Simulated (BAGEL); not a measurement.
# HF/3-21G (density fitting with qzvpp-jkfit) run of C2H2S (ethynethiol)

Aim: the vertical electron affinity of C2H2S (ethynethiol) at HF/3-21G (density fitting with qzvpp-jkfit), from 2 runs. 

The results are computed with BAGEL 1.2.2.

**1. The structure to begin with**

The species is C2H2S (5 atoms), typed as a singlet with charge 0. SMILES: `C#CS`. The shape is that of a PBE0-D4/def2-TZVP optimisation.

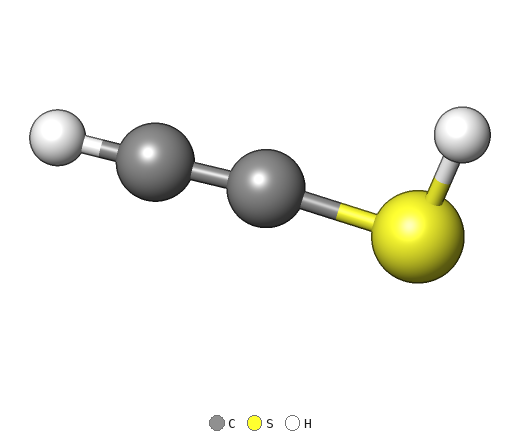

Viewed from a chosen angle; carbon grey, sulfur yellow, hydrogen white.

**2. A single-point energy at HF/3-21G (density fitting with qzvpp-jkfit)**

input.json reads:

```json
{ "bagel" : [

{
  "title" : "molecule",
  "basis" : "3-21g",
  "df_basis" : "qzvpp-jkfit",
  "angstrom" : true,
  "geometry" : [
    { "atom" : "C", "xyz" : [      -1.196800,      -0.342000,       0.001900 ] },
    { "atom" : "C", "xyz" : [       0.000700,      -0.223700,       0.026100 ] },
    { "atom" : "S", "xyz" : [       1.678900,      -0.197600,       0.083400 ] },
    { "atom" : "H", "xyz" : [      -2.256800,      -0.433400,      -0.021800 ] },
    { "atom" : "H", "xyz" : [       1.823900,       1.123100,      -0.131000 ] }
  ]
},

{ "title" : "hf" },

{ "title" : "print", "file" : "orbitals.molden", "orbitals" : true }

]}
```

The run is started by

```
$ BAGEL_NUM_THREADS=1 BAGEL input.json > input.out
```

The program printed:

```text
* using 1 threads per process

  ===============================================================
  ===============================================================

  *** Geometry ***

  { "atom" : "C", "xyz" : [     -2.261624,     -0.646286,      0.003590 ] },
  { "atom" : "C", "xyz" : [      0.001323,     -0.422732,      0.049322 ] },
  { "atom" : "S", "xyz" : [      3.172661,     -0.373410,      0.157603 ] },
  { "atom" : "H", "xyz" : [     -4.264734,     -0.819007,     -0.041196 ] },
  { "atom" : "H", "xyz" : [      3.446671,      2.122351,     -0.247554 ] },

  Number of auxiliary basis functions:      314

  Since a DF basis is specified, we compute 2- and 3-index integrals:
    o Being stored without compression. Storage requirement is 0.003 GB

  Number of basis functions:       35
  Number of electrons      :       30

    * METHOD: MOLECULE                             0.04

  *** RHF ***

  === Nuclear Repulsion ===
    78.9993815759

      * DIIS with orbital gradients will be used.

  === RHF iteration (3-21g) ===
      0       -471.88666756          0.01898555           0.01
      1       -471.93520015          0.00866146           0.01
      2       -471.94231719          0.00338510           0.01
      3       -471.94372791          0.00088287           0.01
      4       -471.94383036          0.00018562           0.01
      5       -471.94384021          0.00006820           0.01
      6       -471.94384221          0.00003137           0.01
      7       -471.94384275          0.00001382           0.01
      8       -471.94384285          0.00000358           0.01
      9       -471.94384285          0.00000173           0.01
     10       -471.94384285          0.00000056           0.01
     11       -471.94384285          0.00000011           0.01
     12       -471.94384285          0.00000004           0.01
     13       -471.94384285          0.00000002           0.01
     14       -471.94384285          0.00000001           0.01
    * SCF iteration converged.

    * Permanent dipole moment:
           (    0.264049,    -0.458972,     0.086040) a.u.

    * METHOD: HF                                   0.12

    * METHOD: PRINT                                0.00

  ===============================================================
```

It took 0.44 s on 1 thread of Intel Xeon 6975P-C (Granite Rapids), shared host.

**3. The doublet anion, same level**

calc.json reads:

```json
{ "bagel": [

{
  "title": "molecule",
  "basis": "3-21g",
  "df_basis": "qzvpp-jkfit",
  "angstrom": true,
  "geometry": [
    { "atom": "C", "xyz": [      -1.196800,      -0.342000,       0.001900 ] },
    { "atom": "C", "xyz": [       0.000700,      -0.223700,       0.026100 ] },
    { "atom": "S", "xyz": [       1.678900,      -0.197600,       0.083400 ] },
    { "atom": "H", "xyz": [      -2.256800,      -0.433400,      -0.021800 ] },
    { "atom": "H", "xyz": [       1.823900,       1.123100,      -0.131000 ] }
  ]
},

{
  "title": "uhf",
  "charge": -1,
  "nopen": 1
},

{
  "title": "print",
  "file": "orbitals.molden",
  "orbitals": true
}

]}
```

The run is started by

```
$ BAGEL_NUM_THREADS=1 BAGEL calc.json > calc.out
```

The program printed:

```text
* using 1 threads per process

  ===============================================================
  ===============================================================

  *** Geometry ***

  { "atom" : "C", "xyz" : [     -2.261624,     -0.646286,      0.003590 ] },
  { "atom" : "C", "xyz" : [      0.001323,     -0.422732,      0.049322 ] },
  { "atom" : "S", "xyz" : [      3.172661,     -0.373410,      0.157603 ] },
  { "atom" : "H", "xyz" : [     -4.264734,     -0.819007,     -0.041196 ] },
  { "atom" : "H", "xyz" : [      3.446671,      2.122351,     -0.247554 ] },

  Number of auxiliary basis functions:      314

  Since a DF basis is specified, we compute 2- and 3-index integrals:
    o Being stored without compression. Storage requirement is 0.003 GB

  Number of basis functions:       35
  Number of electrons      :       30

    * METHOD: MOLECULE                             0.04

  *** Open-shell HF ***

  === Nuclear Repulsion ===
    78.9993815759

      * DIIS with orbital gradients will be used.

  === UHF iteration (3-21g) ===
      0       -471.70178274          0.04955440           0.01
      1       -471.78471005          0.02256411           0.01
      2       -471.79994681          0.01077137           0.01
      3       -471.80533024          0.00221512           0.01
      4       -471.80647659          0.00149431           0.01
      5       -471.80709910          0.00112178           0.01
      6       -471.80836539          0.00086938           0.01
      7       -471.80941671          0.00042589           0.01
      8       -471.80973914          0.00024458           0.01
      9       -471.80987364          0.00011645           0.01
     10       -471.80989719          0.00008710           0.01
     11       -471.80989759          0.00007362           0.01
     12       -471.80990323          0.00002632           0.01
     13       -471.80990546          0.00001321           0.01
     14       -471.80990723          0.00000648           0.01
     15       -471.80990799          0.00000330           0.01
     16       -471.80990824          0.00000265           0.01
     17       -471.80990851          0.00000213           0.01
     18       -471.80990868          0.00000175           0.01
     19       -471.80990890          0.00000133           0.01
     20       -471.80990904          0.00000074           0.01
     21       -471.80990907          0.00000034           0.01
     22       -471.80990907          0.00000019           0.01
     23       -471.80990907          0.00000013           0.01
     24       -471.80990907          0.00000008           0.01
     25       -471.80990907          0.00000005           0.01
     26       -471.80990907          0.00000004           0.01
     27       -471.80990907          0.00000003           0.01
     28       -471.80990907          0.00000001           0.01
    * SCF iteration converged.

    * S^2 (UHF) is 0.8094

    * Permanent dipole moment:
           (    0.544404,     0.139689,    -0.003245) a.u.

    * METHOD: UHF                                  0.37

    * METHOD: PRINT                                0.00

  ===============================================================
```

Wall time 0.7 s (1 thread of Intel Xeon 6975P-C (Granite Rapids), shared host).

**4. Outcome**

At HF/3-21G (density fitting with qzvpp-jkfit):

| quantity | value |
| --- | --- |
| singlet C2H2S: total energy | -471.94384 Eh |
| singlet C2H2S: dipole moment | 1.36 D |
| singlet C2H2S: HOMO energy | -9.60 eV |
| singlet C2H2S: LUMO energy | 4.21 eV |
| singlet C2H2S: HOMO–LUMO gap | 13.82 eV |
| doublet anion: total energy | -471.80991 Eh |
| doublet anion: ⟨S²⟩ | 0.809 |
| vertical electron affinity (to the doublet anion) | -3.645 eV |

**Reading.** The anion lies 3.64 eV (84 kcal/mol) above the neutral: the electron isn't bound at this level, and such a value depends on the basis. Without diffuse functions anions come out too high. Hartree–Fock misses the correlation that binds many anions.
